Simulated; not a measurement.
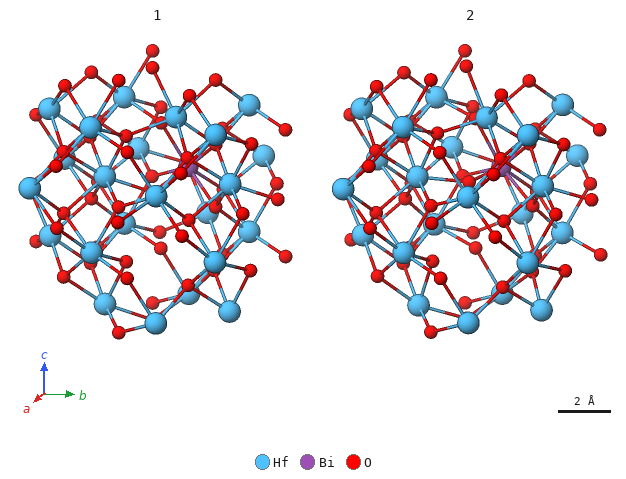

Two geometries of a defect cell of composition Hf$_{30}$BiO$_{64}$ (cell charge +1), drawn at one scale. One is the start of a relaxation, the other its converged end. Style: ball-and-stick. Shown: the atoms within 5.8 Å of the atom that moves most (axes of the cell of the calculation (origin shifted)), slightly off an axis.

Method: DFT, PBEsol, PAW, plane waves. (plane-wave cutoff 420 eV; k-point mesh 1 × 1 × 1; mesh shifted by (0.25, 0.25, 0.25); collinear spin; atoms relaxed in a fixed cell; force threshold 0.03 eV/Å; at most 80 steps)

Which one is relaxed?

Answer. Structure 2 is the relaxed one. The largest move is that of an O atom, 0.52 Å along [1 1 3]. By element the largest moves are O 0.52 Å, Hf 0.13 Å, Bi 0.05 Å. The lattice vectors keep their values. Some distances before and after: Hf–O 2.252 → 2.081 Å, Hf–Hf 3.384 → 3.519 Å, Hf–O 2.261 → 2.127 Å, Hf–Hf 3.341 → 3.459 Å. Among the angles between lasting bonds that change: Hf–O–Hf 123.9° → 135.7°, Hf–O–Hf 105.9° → 114.5°, Hf–O–Hf 126.0° → 133.9°. The energy falls by 2.377 eV per cell of the calculation in 8 geometry steps. Largest force component: 2 eV/Å at the start, 0.027 eV/Å at the end. The program noted that the starting moments weren't kept.

Limits of the set-up: the cell is charged, on a uniform background, and energies carry no finite-size correction.

The PBEsol relaxation behind this (95 atoms in its input) took 18 s (wall time) on one NVIDIA GB200 GPU, with 8 threads of Arm Neoverse V2. Launch command: `dft run in.yaml --threads 8 --pin off --max-ram 118750MiB --runs-dir r --events-out ev --progress --plain --backend cuda --devices 0, --max-vram 170GiB`. The host was shared, so the time is rough. The program was a development build.
